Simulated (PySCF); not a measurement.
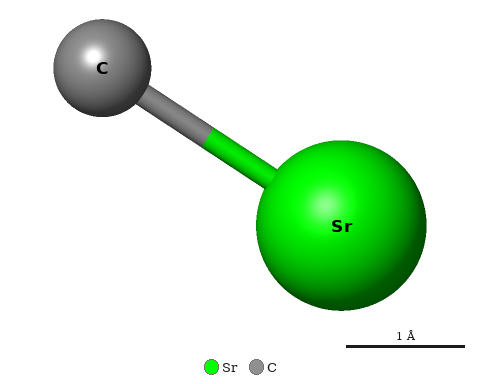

A diatomic species, drawn at its BLYP/x2c-TZVPPall (UKS) bond length. The species is neutral and a spin triplet. Singly occupied orbitals: π↑↑. Program: PySCF 2.14.0; spin-free X2C-1e, Gaussian nucleus.

Give the equilibrium distance, the harmonic wavenumber and the dissociation energy to ground-configuration atoms with B97-3/x2c-TZVPPall (UKS); BLYP/x2c-TZVPPall (UKS); HF/x2c-TZVPPall (ROHF); LC-wPBE/x2c-TZVPPall (UKS); MN15/x2c-TZVPPall (UKS); MP2/x2c-TZVPPall (ROHF); PBE0/x2c-TZVPPall (UKS); SCS-MP2/x2c-TZVPPall (ROHF); TPSS/x2c-TZVPPall (UKS).

The species is CSr.

| level | r_e (Å) | ω_e (cm⁻¹) | D_e (eV) |
| --- | --- | --- | --- |
| B97-3/x2c-TZVPPall (UKS) | 2.449 | 407 | 2.14 |
| BLYP/x2c-TZVPPall (UKS) | 2.455 | 399 | 2.19 |
| HF/x2c-TZVPPall (ROHF) | 3.091 | 84 | 0.03 |
| LC-wPBE/x2c-TZVPPall (UKS) | 2.423 | 436 | 2.63 |
| MN15/x2c-TZVPPall (UKS) | 2.431 | 420 | 1.99 |
| MP2/x2c-TZVPPall (ROHF) | 2.320 | 532 | 1.56 |
| PBE0/x2c-TZVPPall (UKS) | 2.418 | 431 | 2.47 |
| SCS-MP2/x2c-TZVPPall (ROHF) | 2.340 | 512 | 1.36 |
| TPSS/x2c-TZVPPall (UKS) | 2.432 | 422 | 2.59 |

The determinant isn't a pure spin state (⟨S²⟩ up to 2.94).
